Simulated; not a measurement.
```xyz
33

C    -0.7643    2.3766    1.2042
C    -1.0786    2.3803    2.6952
C     2.0230    1.1208   -1.4862
C     1.9855   -0.0060   -2.5159
C     2.1952   -2.6679    0.7970
C     3.4460   -1.8915    0.6034
C    -3.0035   -0.8488   -0.3660
C    -3.5376   -0.8316   -1.7910
O    -1.0637    1.1300    0.6103
O     1.4915    0.7662   -0.2244
O     1.0460   -2.0070    0.3165
O    -1.6281   -1.1791   -0.3421
W     0.0244   -0.4237    0.2518
H    -1.3783    3.1474    0.6843
H     0.3090    2.6223    1.0283
H    -0.8632    3.3756    3.1345
H    -0.4624    1.6246    3.2223
H    -2.1468    2.1431    2.8741
H     3.0762    1.4470   -1.3234
H     1.4750    2.0115   -1.8767
H     2.4191    0.3315   -3.4794
H     0.9420   -0.3341   -2.7153
H     2.5604   -0.8858   -2.1620
H     2.2592   -3.6636    0.2973
H     2.0277   -2.8933    1.8840
H     4.4178   -2.4069    0.6116
H     0.5004   -0.1739    1.8808
H     3.4086   -0.7920    0.6247
H    -3.1280    0.1481    0.1178
H    -3.5525   -1.5970    0.2500
H    -4.6201   -0.5896   -1.7982
H    -3.3987   -1.8171   -2.2794
H    -3.0090   -0.0679   -2.3970
```

Geometry: PBE-D3(BJ)/def2-SVP; core potentials replace the inner electrons of W.

Computed with isolated molecule in a Gaussian basis; Kohn-Sham density functional theory, functional PBE0.

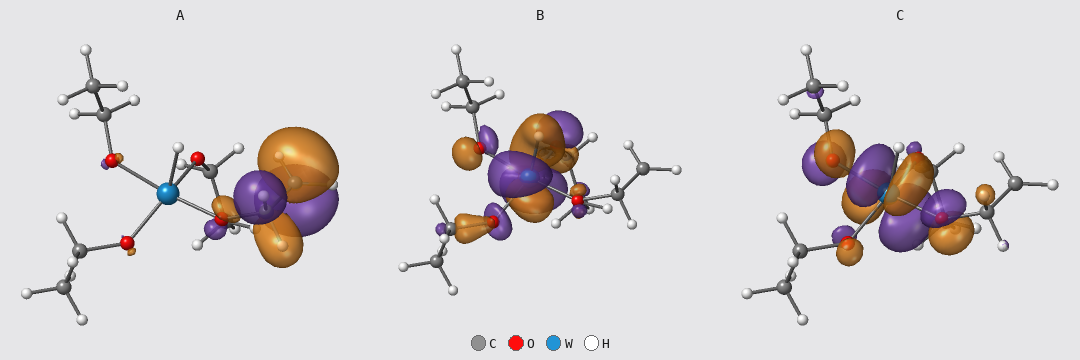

C₈H₂₀O₄W (triplet). Three frontier orbitals at ±0.1 Å⁻³ᐟ² (orange and purple are the two phases), in no order.

**Order the three orbitals by energy and name them. All are α orbitals.**

A is the HOMO−1 (α) (−6.27 eV). It lies mainly on C6 (about 65 %), C5 (about 10 %) and H25 (about 5 %). B is the HOMO (α) (−4.94 eV). By Hirshfeld shares it lies mainly on W13 (about 60 %) and O10 (about 15 %). C is the LUMO (α) (−1.57 eV). Its weight (Hirshfeld) is mainly on W13 (about 60 %), O11 (about 15 %) and O9 (about 10 %).

**What is the gap between the highest occupied and lowest empty α orbitals?**

3.37 eV between the orbital energies.

Time and hardware: the run behind this (33 atoms in its input) took 18 s (wall time) on 8 threads of Intel Xeon Platinum 8375C (Ice Lake). Command: `dft run input.yaml --threads 8 --pin off --max-ram 13920MiB --events-out events.jsonl --progress --plain --runs-dir runs`. The host was shared, and the program was a development build.
